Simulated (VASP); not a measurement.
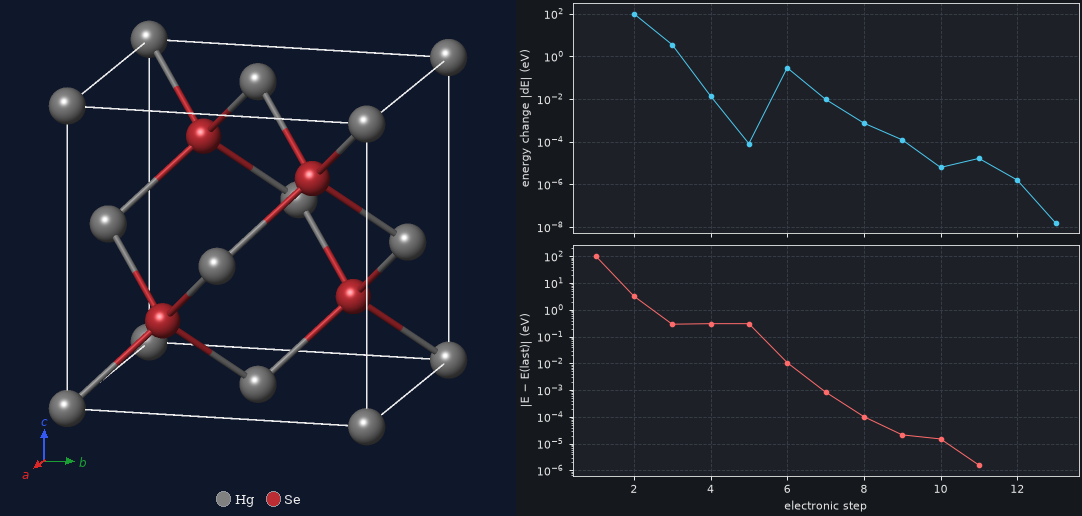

Beside the plot: the structure in its conventional cell.

The plot shows the electronic steps of a calculation: energy change |dE|, distance of the free energy from its last value. Energy differences below 3 × 10⁻⁸ eV aren't drawn.

HgSe (2 atoms in the cell), run with VASP.

INCAR
```
SIGMA = 0.020000
EDIFF = 1.00e-07
GGA = PE
PREC = Accurate
IBRION = -1
ISIF = 2
ISMEAR = -1
NBANDS = 16
NSW = 0
LASPH = .TRUE.
LCHARG = .FALSE.
LWAVE = .FALSE.
LREAL = .FALSE.
ENCUT = 450
NELM = 60
```

KPOINTS
```
KPOINTS created by Atomic Simulation Environment
0
Monkhorst-Pack
8 8 8
0 0 0
```

POSCAR
```
Hg Se
 1.0000000000000000
    -0.0000000000000000    3.0926650971584833    3.0926650971584833
     3.0926650971584833    0.0000000000000000    3.0926650971584833
     3.0926650971584833    3.0926650971584833    0.0000000000000000
 Hg  Se
   1   1
Cartesian
  0.0000000000000000  0.0000000000000000  0.0000000000000000
  1.5463325485792414  1.5463325485792414  1.5463325485792414
```

Was self-consistency reached?

Answer. Converged, in 13 steps. The energy change falls unevenly and jumps up by a factor of two or more twice on the way down, most sharply at step 6 (by about 4 orders of magnitude). The jump at step 6 comes where the charge density, held fixed for the first 5 steps, starts to be updated.

Time and hardware: the VASP run behind this (2 atoms in its input) took 28 s on one MPI rank of Intel Xeon Platinum 8488C. Command: `mpirun -np 1 vasp_std`. The host was shared with other jobs, which can slow a run.
